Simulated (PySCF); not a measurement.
## Electronic structure of C5H12BClSi in real space

Input file:

```
{"job": {"kind": "nmr", "xc": "PBE0", "basis": "pcSseg-1"}, "charge": 0, "multiplicity": 1}
B     -1.291415     1.224486    -0.699707
C     -0.934477    -0.042716     0.107392
Si     0.961710    -0.317102     0.127624
C      1.609745    -0.461369    -1.651791
C      1.779178     1.129989     1.049063
C     -1.665888    -0.480034     1.351455
C     -1.747184    -1.295772     0.102517
Cl    -3.268747    -1.328195    -0.783251
H     -1.327938     2.265593    -0.166093
H     -1.454433     1.157279    -1.856091
H      1.199316    -1.577933     0.860820
H      1.116760    -1.263478    -2.192724
H      2.676602    -0.661362    -1.666215
H      1.438268     0.457933    -2.204644
H      2.850325     0.980314     1.140464
H      1.619839     2.067230     0.523456
H      1.375806     1.245152     2.050663
H     -2.541893     0.079761     1.645836
H     -1.118229    -0.896926     2.186185
H     -1.282492    -2.272170     0.072006
```

Launched as:

```sh
OMP_NUM_THREADS=1 python probes_run.py task.json out
```

Geometry: GFN2-xTB.

Method: PBE0/pcSseg-1, SCF density, gas phase, non-relativistic (PySCF 2.14.0).

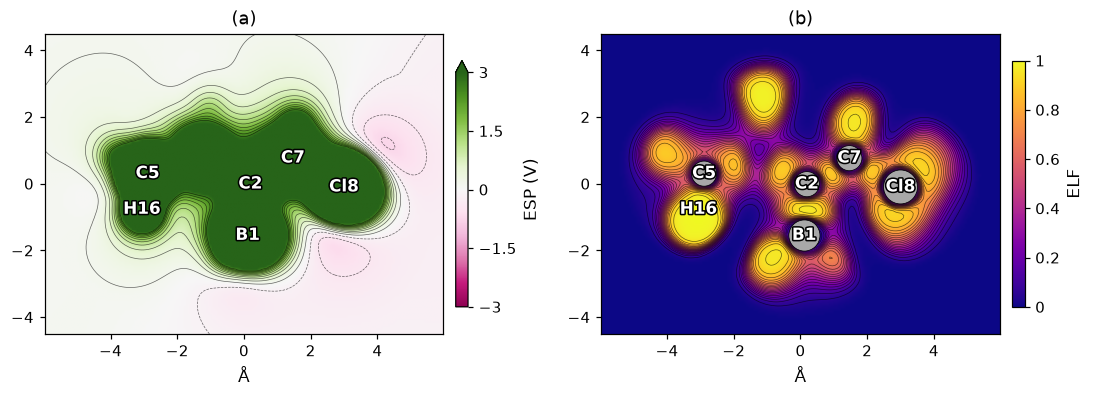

Figure 1. (a) molecular electrostatic potential; (b) electron localisation function on the plane of atoms C2, C7 and Cl8. Grey discs cover the atomic cores in the ELF map.

Question: What does the map show?

Answer: Atoms in the plane: B, C, Cl and H.
C–C (1.49 Å): the ELF peaks at about 0.85 between the atoms (a covalent bond).
C–B (1.54 Å): the ELF peaks at about 0.95 between the atoms: a shared electron pair.
C–Cl (1.76 Å): the ELF peaks at about 0.90 between the atoms (localised, covalent bonding).
C–H (1.09 Å): the ELF climbs to about 1 towards the hydrogen, as it does in any bond to H; a covalent bond by its length.
The ELF also peaks beside Cl8, away from the bonds: lone-pair regions.
In this plane, outside the dense part of the molecule, the potential is most negative (−0.7 V) near Cl8.

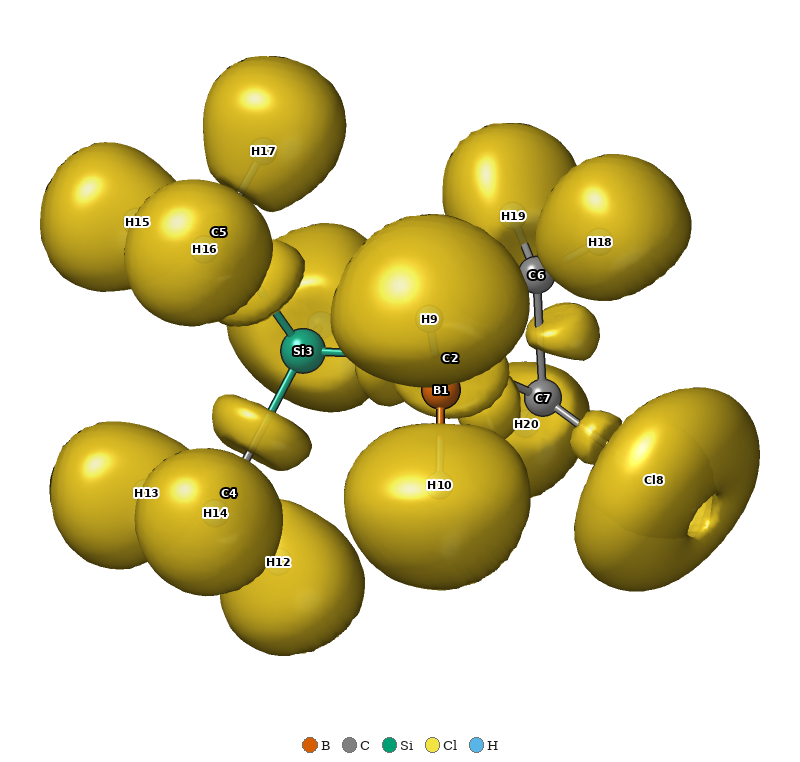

Figure 2. Isosurface of the ELF at 0.8 (yellow), seen across its widest extent. Only the valence region is drawn (cores and ρ < 0.01 e/Å³ removed).

Question: Identify the bonds, lone pairs and shells in this picture.

Answer: At this value the surface marks out one region between bonded B–C atoms (shared pairs), three regions between bonded C–C atoms (shared pairs), one region between bonded C–Cl atoms (shared pairs), three regions between bonded C–Si atoms (shared pairs), twelve regions around hydrogen nuclei and one ring or bowl of non-bonding electrons around Cl.

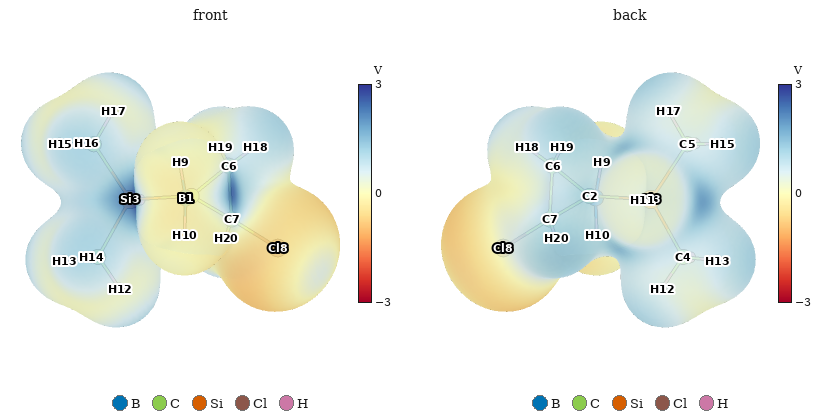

Figure 3. The electrostatic potential painted on the density surface at 0.004 e/bohr³, seen from the front and from behind; the colour scale runs from red (negative) to blue (positive).

Question: Where is the surface potential most negative and most positive?

Answer: The most negative region (about −0.8 V) lies over Cl8, the most positive (about +2.4 V) over B1. Cl8 shows a σ-hole: about +0.5 V at the tip opposite its bond, against about −0.6 V on its flanks.

Question: How polar is the molecule by this calculation?

Answer: Its dipole moment is 2.47 D.

Cost: the PBE0/pcSseg-1 NMR shielding run behind this (20 atoms in its input) took 86 s of wall time on one thread of Arm Neoverse N1, with a peak memory of 0.93 GiB. The host was shared with other jobs, which can slow a run.
